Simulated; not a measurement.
# Metal on semiconductor: SiC/WS2/ZrN, part 2 of 6

Is SiC/WS2/ZrN a contact for electrons or for holes? The semiconductor is SiC zinc blende(111), undoped, with its far face capped by hydrogen, and the metal is ZrN rock salt(111), with WS2 3R layers between them (two layers in the relaxed core). After relaxation the nearest pair at the metal is Zr–S at 2.80 Å, at a slant. The common net has a side of 3.097 Å, which strains the semiconductor by +0.0 %, the layer between by -2.3 % and the metal by -4.8 %, against typed lattice constants near PBE's. The first steps treat the bulk crystals alone.

PBE+D3(BJ) DFT, plane waves, PAW files (the session's first sound run).

So far: The starting structure; Layer spacing of the electrode, electrode SiC zinc blende(111).

## (3) Layer spacing of the electrode, electrode ZrN rock salt(111)

System of this step: ZrN. The structure is trigonal, space group R-3m (No. 166). The conventional cell has a = 3.097 Å, b = 3.097 Å, c = 8.234 Å, α = 90.00°, β = 90.00°, γ = 120.00°. Nearest to Zr lie 6 N at 2.25 Å. Nearest to N lie 6 Zr at 2.25 Å. Farther neighbours and most contacts between anions are not listed.

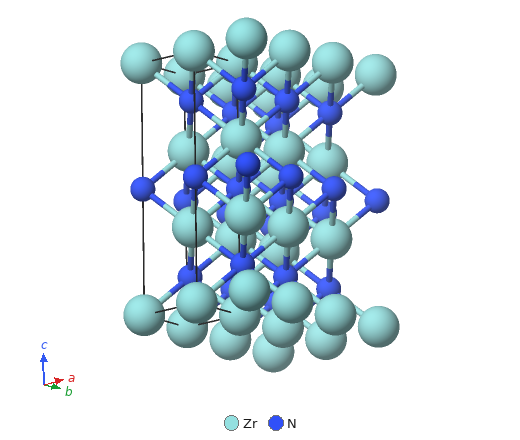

The cell of this step (zirconium light teal, nitrogen blue). Bonds to atoms that aren't drawn are left out. 2×3×1 cells are drawn. Some periodic images of atoms are drawn too.

The electrode is held to the junction's net and relaxed along the normal; its spacing is used for the ideal lead layers.

Contents of input.yaml:

```yaml
crystal:
  lattice:
    - [3.097, 0.0, 0.0]
    - [-1.5485, 2.6820806755, 0.0]
    - [0.0, 0.0, 8.2343885018]
  atoms:
    - { symbol: Zr, position: [0.0, 0.0, 0.0] }
    - { symbol: "N", position: [0.3333333333, 0.6666666667, 0.1666666667] }
    - { symbol: Zr, position: [0.6666666667, 0.3333333333, 0.3333333333] }
    - { symbol: "N", position: [0.0, 0.0, 0.5] }
    - { symbol: Zr, position: [0.3333333333, 0.6666666667, 0.6666666667] }
    - { symbol: "N", position: [0.6666666667, 0.3333333333, 0.8333333333] }
kpoints:
  mp_grid: { grid: [12, 12, 4] }
scf:
  occupations: { method: fermi_dirac, width: 0.1 }
  max_iter: 150
hamiltonian:
  xc: pbe
  dispersion: d3bj
relax:
  f_tol: 0.01
  max_steps: 40
  cell: { fix: [a, b, angles] }
```

Command:

```console
> dft run input.yaml --threads 4 --pin off --max-ram 16384MiB --backend cpu --events-out ev --progress --plain --runs-dir out
```

Numbers of over 12 decimals in the logs are rounded to 6 here.

Output:

```text
[...]
Crystal: 6 atoms, lattice volume = 68.398 Å³
Basis set: ecut = 420 eV, 1359 PW (Γ), exchange–correlation on 48×48×120 points (8 copies of the dense FFT grid, shifted against one another)
Bands: 32, of which v1, the nominal top of the filled ones, is band 26 counted from 1 (25 counted from 0)
Symmetry: 36 space group operations
[...]
k-points: 69 of 576
[...]
SCF iter   1: F=—  HF=-13716.193807 eV  |F-HF|=—  |Δ(HF+E_count)|=         —  Δρ=2.16e-3  dr2=2.90e-3  ethr=1.77e-3  ⟨swp⟩=4.7  Hψ=8610  notcnv=0
[...]
SCF iter   6: F=-13716.191693 eV  HF=-13716.191693 eV  |F-HF|=2.47e-9  |Δ(HF+E_count)|=  7.53e-10  Δρ=3.72e-6  dr2=5.88e-9  ethr=1.96e-10  ⟨swp⟩=4.0  Hψ=6940  notcnv=0
SCF 1 converged in 6 iterations: F = -13716.191693 eV  dr2 = 5.88e-9
[...]
relax step   1: F+E_penalty+E_count = -13716.19169314 eV  Δ(F+E_penalty+E_count) = +0.000e0 eV  max|allowed force component| = 3.204e-27 eV/Å  Δτ_max = 0.0000 Å  P = +10.918 GPa  Ω = 68.398 Å³  fix = [a, b, alpha, beta, gamma]  reactions: a +18.498, b +18.498 GPa  (6 SCF iters, dr2 threshold 1.00e-7 eV, accepted)
Crystal: 6 atoms, lattice volume = 67.382 Å³
Basis set: ecut = 420 eV, 1335 PW (Γ), exchange–correlation on 48×48×120 points (8 copies of the dense FFT grid, shifted against one another)
[...]
SCF iter   5: F=-13716.196863 eV  HF=-13716.196863 eV  |F-HF|=1.14e-9  |Δ(HF+E_count)|=   1.28e-7  Δρ=1.07e-5  dr2=5.89e-8  ethr=1.18e-9  ⟨swp⟩=4.0  Hψ=7812  notcnv=0
SCF 2 converged in 5 iterations: F = -13716.196863 eV  dr2 = 5.89e-8
relax step   2: F+E_penalty+E_count = -13716.19686256 eV  Δ(F+E_penalty+E_count) = -5.169e-3 eV  max|allowed force component| = 1.655e-27 eV/Å  Δτ_max = 0.0000 Å  P = +15.716 GPa  Ω = 67.382 Å³  energy of the carried Pulay correction = +2.405e-3 eV  fix = [a, b, alpha, beta, gamma]  reactions: a +21.857, b +21.857 GPa  (5 SCF iters, dr2 threshold 6.00e-7 eV, accepted)
Crystal: 6 atoms, lattice volume = 67.836 Å³
[...]
SCF iter   4: F=-13716.200570 eV  HF=-13716.200570 eV  |F-HF|=3.76e-8  |Δ(HF+E_count)|=   8.38e-6  Δρ=2.84e-5  dr2=4.21e-7  ethr=1.18e-9  ⟨swp⟩=3.0  Hψ=9236  notcnv=0
SCF 3 converged in 4 iterations: F = -13716.200570 eV  dr2 = 4.21e-7
relax step   3: F+E_penalty+E_count = -13716.20056978 eV  Δ(F+E_penalty+E_count) = -3.707e-3 eV  max|allowed force component| = 2.830e-26 eV/Å  Δτ_max = 0.0000 Å  P = +13.523 GPa  Ω = 67.836 Å³  energy of the carried Pulay correction = +1.324e-3 eV  fix = [a, b, alpha, beta, gamma]  reactions: a +20.306, b +20.306 GPa  (4 SCF iters, dr2 threshold 6.00e-7 eV, accepted)
[...]
relax step   4: F+E_penalty+E_count = -13716.19943212 eV  Δ(F+E_penalty+E_count) = +1.138e-3 eV  max|allowed force component| = 3.277e-28 eV/Å  Δτ_max = 0.0000 Å  P = +13.496 GPa  Ω = 67.836 Å³  fix = [a, b, alpha, beta, gamma]  reactions: a +20.291, b +20.291 GPa  stress off target by 9.47e-2 GPa on what of the cell is left free  SCF on the basis re-selected at this cell (its energy is not comparable with the rows above)  (5 SCF iters)
[...]
relax step   5: F+E_penalty+E_count = -13716.19946520 eV  Δ(F+E_penalty+E_count) = -3.308e-5 eV  max|allowed force component| = 8.067e-27 eV/Å  Δτ_max = 0.0000 Å  P = +13.554 GPa  Ω = 67.824 Å³  energy of the carried Pulay correction = +2.938e-5 eV  fix = [a, b, alpha, beta, gamma]  reactions: a +20.332, b +20.332 GPa  (3 SCF iters, dr2 threshold 2.24e-8 eV, accepted)
[...]
SCF iter   4: F=-13716.199441 eV  HF=-13716.199441 eV  |F-HF|=7.28e-12  |Δ(HF+E_count)|=  5.64e-11  Δρ=2.11e-7  dr2=1.28e-11  ethr=1.00e-12  ⟨swp⟩=4.0  Hψ=7450  notcnv=0
SCF 6 converged in 4 iterations: F = -13716.199441 eV  dr2 = 1.28e-11
relax step   6: F+E_penalty+E_count = -13716.19944137 eV  Δ(F+E_penalty+E_count) = +2.384e-5 eV  max|allowed force component| = 1.187e-27 eV/Å  Δτ_max = 0.0000 Å  P = +13.554 GPa  Ω = 67.824 Å³  fix = [a, b, alpha, beta, gamma]  reactions: a +20.332, b +20.332 GPa  stress off target by 1.85e-3 GPa on what of the cell is left free  SCF on the basis re-selected at this cell (its energy is not comparable with the rows above)  (4 SCF iters)
[...]
SCF converged after 4 iterations
Free energy (F): -13716.199441 eV
[...]
Internal energy: -13716.142611 eV  (E = F + TS)
E sigma→0 (E₀):  -13716.171026 eV
Entropy (-TS):   -0.056830 eV (-9.472 meV/atom)
Fermi energy:    18.848564 eV
[...]
--- Stress (GPa, compression-positive) ---
       20.331941       0.000000       0.000000
        0.000000      20.331941      -0.000000
        0.000000      -0.000000      -0.001852
  P = ⅓ Tr σ = 13.5540 GPa (135.540 kbar)
--- Relaxed structure (4 steps of the walk, 4 accepted, 2 SCFs on fresh bases) ---
[...]
cell:  # Å, volume = 67.8240 Å³
    - [3.097000, 0, 0]
    - [-1.548500, 2.682081, 0]
    - [0, 0, 8.165268]
  atoms:
    - { symbol: Zr, position: [0, 0, 0] }
    - { symbol: N, position: [0.333333, 0.666667, 0.166667] }
    - { symbol: Zr, position: [0.666667, 0.333333, 0.333333] }
    - { symbol: N, position: [0, 0, 0.5] }
    - { symbol: Zr, position: [0.333333, 0.666667, 0.666667] }
    - { symbol: N, position: [0.666667, 0.333333, 0.833333] }
```

Wall time 9 s (4 threads of Arm Neoverse V2, shared host); peak memory 0.46 GiB.

This run has no spin polarisation although its electron count is odd.

Step by step:

| step | energy less that of the first step (eV) | largest force component (eV/Å) | pressure (GPa) | volume (Å³) |
| --- | --- | --- | --- | --- |
| 1 | 0.0000 | 0.0000 | 10.92 | 68.40 |
| 2 | -0.0052 | 0.0000 | 15.72 | 67.38 |
| 3 | -0.0089 | 0.0000 | 13.52 | 67.84 |
| 4* | -0.0077 | 0.0000 | 13.50 | 67.84 |
| 5 | -0.0078 | 0.0000 | 13.55 | 67.82 |
| 6* | -0.0077 | 0.0000 | 13.55 | 67.82 |

Relaxation steps marked * repeat the geometry before them on a plane-wave basis chosen anew for their cell, so energy and pressure can jump there.

Forces are held to the 36 operations that the run works with; a distortion that breaks them can't arise in this run.

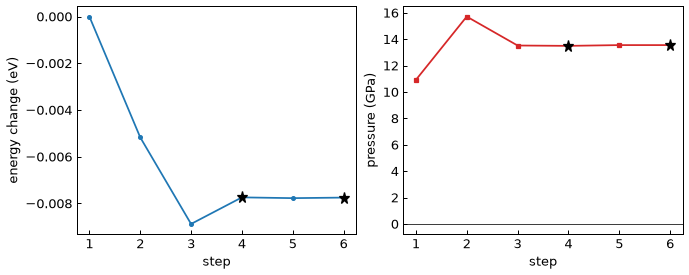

Energy and pressure along the relaxation. Stars mark steps on a basis chosen anew.

| conventional cell, symmetrised | before | after | change |
| --- | --- | --- | --- |
| a (Å) | 3.097 | 3.097 | -0.0 % |
| b (Å) | 3.097 | 3.097 | -0.0 % |
| c (Å) | 8.234 | 8.165 | -0.8 % |
| volume (Å³/atom) | 11.40 | 11.30 | -0.8 % |

The relaxed structure:

```xyz
6
Lattice="3.0970 0.0000 0.0000 -1.5485 2.6821 0.0000 0.0000 0.0000 8.1653" Properties=species:S:1:pos:R:3 pbc="T T T"
Zr    0.0000    0.0000    0.0000
N     0.0000    1.7881    1.3609
Zr    1.5485    0.8940    2.7218
N     0.0000    0.0000    4.0826
Zr    0.0000    1.7881    5.4435
N     1.5485    0.8940    6.8044
```

Numbers from this step:

```
free energy  : -13716.1994 eV
Fermi energy : 18.85 eV
pressure     : 13.55 GPa
```

(Part 2 of 6 ends here.)

[Logs are printed without paths, hosts, clocks, repeated set-up lines and the standing remarks that a program may print on its own settings, such as how far it seeks lower states.]

[Hosts, paths, dates, database ids (printed as entryN), source tags and the programs' standing remarks are cut or masked in the printed files.]
